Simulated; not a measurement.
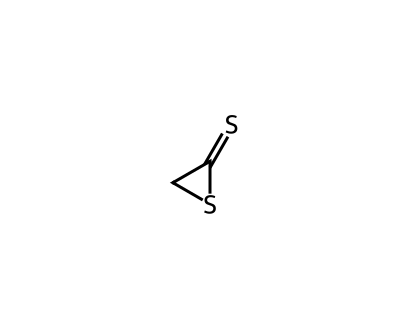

Give its SMILES.

Answer. S=C1CS1

What is the molecular formula?

Answer. C2H2S2.

An optimisation with PBE0-D4/def2-TZVP gave a structure of which point group?

Answer. Cs.

More results for the same structure follow; atom numbers are the same in all pictures, views and colours differ. Computed geometry: PBE0-D4/def2-TZVP optimisation.

Geometry

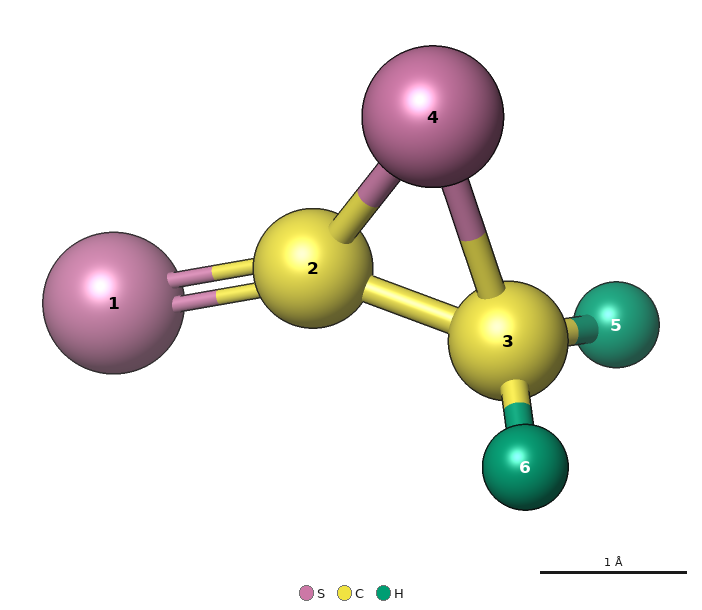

Numbered structure.

Estimate the angles S1–C2–C3, S1–C2–S4, C3–C2–S4, C2–C3–S4, C2–C3–H5, S4–C3–H5, H5–C3–H6, C2–S4–C3.

| angle | degrees |
| --- | --- |
| S1–C2–C3 | 145.7 |
| S1–C2–S4 | 144.2 |
| C3–C2–S4 | 70.0 |
| C2–C3–S4 | 61.7 |
| C2–C3–H5 | 118.4 |
| S4–C3–H5 | 115.9 |
| H5–C3–H6 | 115.6 |
| C2–S4–C3 | 48.3 |

Dipole moment

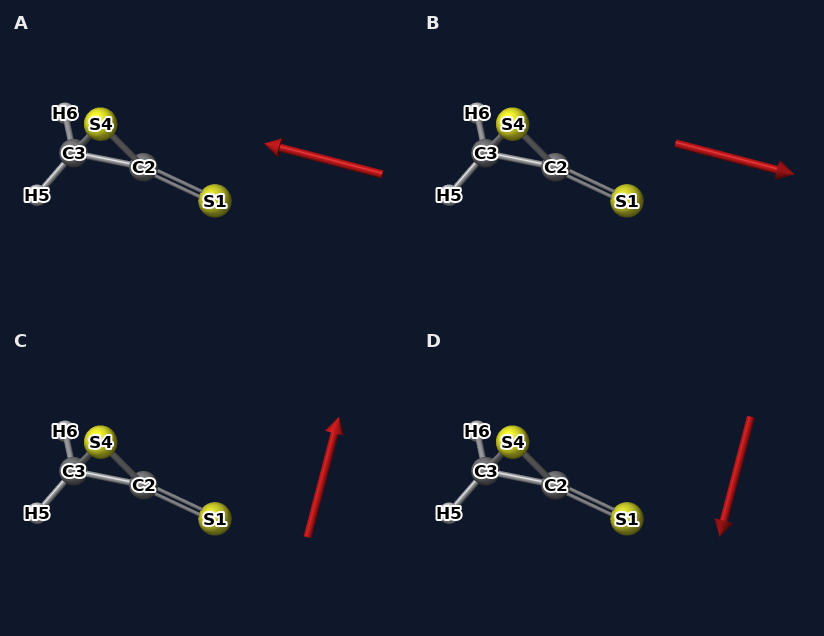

The same molecule four times, each with an arrow. Level of theory: RKS PBE0-D4/def2-TZVP.

Which arrow points along the dipole moment, from the negative to the positive end?

Answer. A. The dipole moment is 2.42 D; it points from the side of S1 to the side of H5, H6 (the outermost atoms at the two ends).

Thermal motion

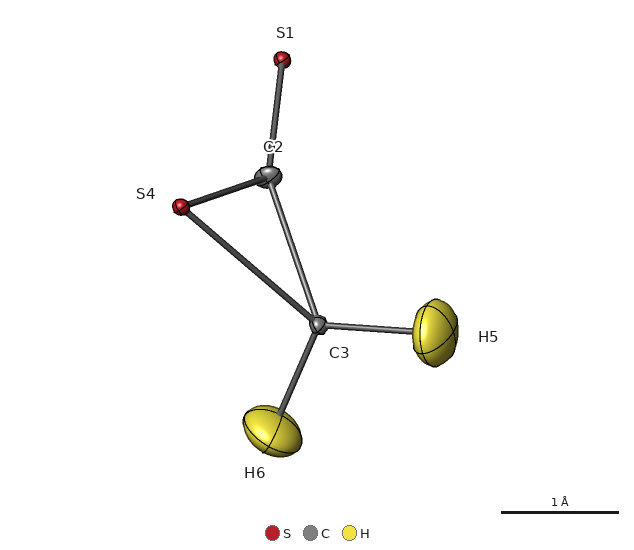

Displacement ellipsoids at the 50 % level, enlarged 1.5 times, from the internal vibrations of the free molecule (harmonic, no overall translation or rotation; no half-axis is drawn under 0.075 Å). Vibrations computed with RKS PBE0-D4/def2-TZVP. Temperature: 0 K (zero-point motion alone).

List U_eq and the three principal root-mean-square amplitudes for each kind of atom.

```json
{"atom": "S1", "U_eq (Å²)": "0.00032", "rms amplitudes (Å)": "0.010, 0.016, 0.024"}
{"atom": "C2", "U_eq (Å²)": "0.0020", "rms amplitudes (Å)": "0.031, 0.046, 0.054"}
{"atom": "C3", "U_eq (Å²)": "0.0012", "rms amplitudes (Å)": "0.019, 0.037, 0.042"}
{"atom": "S4", "U_eq (Å²)": "0.00035", "rms amplitudes (Å)": "0.006, 0.016, 0.028"}
{"atom": "H5, H6", "U_eq (Å²)": "0.0131", "rms amplitudes (Å)": "0.073, 0.118, 0.141"}
```

Charges

The questions are on Mulliken charges. Level of theory: RKS ωB97M-V/def2-TZVPP.

List the Mulliken charges.

```json
{"atom": "S1", "value (e)": "−0.14"}
{"atom": "C2", "value (e)": "−0.01"}
{"atom": "C3", "value (e)": "−0.14"}
{"atom": "S4", "value (e)": "0.02"}
{"atom": "H5", "value (e)": "0.13"}
{"atom": "H6", "value (e)": "0.13"}
```

Mulliken values depend strongly on the basis set and can even reverse the polarity of a bond.

Wall time of the runs with 6 atoms in the input: wB97M-V/def2-TZVPP single point, 9.5 s; PBE0-D4/def2-TZVP relaxation, 17 s; PBE0-D4/def2-TZVP vibrational analysis, 63 s. They ran on 2 threads of Arm Neoverse V2. Launch command: `dft run in.yaml --threads 2 --pin off --events-out ev --progress --plain --max-ram 4352MiB`. Each time covers all that its run computed. The hosts were shared, so the times are rough. The program was a development build.
